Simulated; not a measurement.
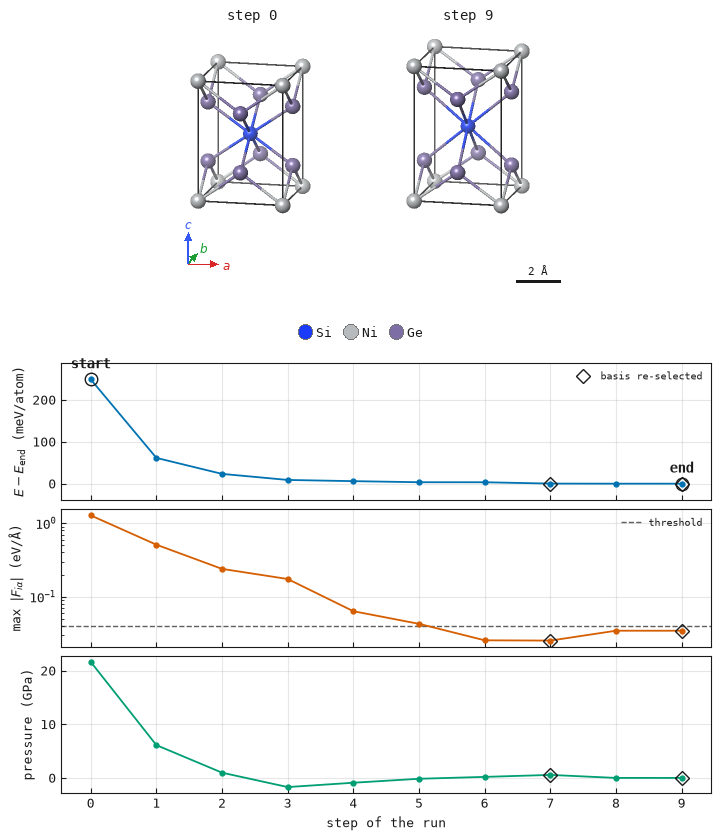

First and last geometry of a relaxation of solid SiNiGe$_{4}$ (a generated structure, set up in P4/mmm) (coarse preliminary run), with the history of the run. The picture is a ball-and-stick view of the cell of the calculation, seen slightly off an axis.

All numbers below come from an electronic-structure code, DFT PBE, scalar-relativistic, plane waves, PAW.

Input
```yaml
crystal:
  lattice:
    - [3.99026652, 0.0, 0.0]
    - [0.0, 3.99026652, 0.0]
    - [0.0, 0.0, 5.64873055]
  atoms:
    - { symbol: Si, position: [0.5, 0.5, 0.5] }
    - { symbol: Ni, position: [0.0, 0.0, 0.0], spin: 2.0 }
    - { symbol: Ge, position: [0.5, 0.0, 0.74646699] }
    - { symbol: Ge, position: [0.0, 0.5, 0.25353301] }
    - { symbol: Ge, position: [0.5, 0.0, 0.25353301] }
    - { symbol: Ge, position: [0.0, 0.5, 0.74646699] }
basis:
  ecutwfc: 420
kpoints:
  mp_grid: { grid: [4, 4, 4] }
hamiltonian:
  xc: pbe
scf:
  occupations: { method: gaussian, width: 0.1 }
  lower_state_search: "off"
output:
  forces: true
  stress: true
  eigenvalues: true
  populations: true
magnetization:
  spin_polarized: true
relax:
  adjacent_minimum: "off"
  f_tol: 0.04
  max_steps: 70
  cell: { stress_tol: 0.4 }
```

Command:
```bash
dft run input.yaml --threads 1 --pin off --max-ram 2560MiB --backend cpu --events-out ev --progress --plain --runs-dir out
```

**Did the run converge, and what did it change?**

It converged. The largest moves relative to the cell, 0.16 Å, are those of Ge3, Ge4, Ge5 and Ge6. Ge4 goes along −c. Si and Ni stay in place. The drawn cell changes as follows: a = b 3.990 → 4.111 Å (+3.0 %), c 5.649 → 6.343 Å (+12.3 %); the volume changes by +19.2 %. Some distances before and after: Si1–Ge3 2.433 → 2.682 Å, Ni2–Ge3 2.456 → 2.515 Å, Ge3–Ge5 2.864 → 2.897 Å. Bond angles that change, for instance: Si1–Ge3–Si1 110.2° → 100.1°, Si1–Ge3–Ge5 124.9° → 130.0°, Si1–Ge3–Ni2 109.5° → 111.7°. The space group stays P4/mmm (No. 123). The energy falls by 249 meV per atom in 7 accepted moves (9 points after the start). Largest force component: 1.3 eV/Å at the start, 0.035 eV/Å at the end. Pressure: 21.65 GPa at the start and 0.00 GPa at the end. At 2 points the geometry stayed and the basis and grid were re-selected for the new cell (energy shift of 3.2 meV per atom at most each time). The program noted that the starting moments weren't kept. The run took 2.4 min on 1 thread of Arm Neoverse V1, on a shared host, peak memory 0.5 GiB.

Limits of the set-up: the k-point mesh may be coarse for a cell with partly filled bands.
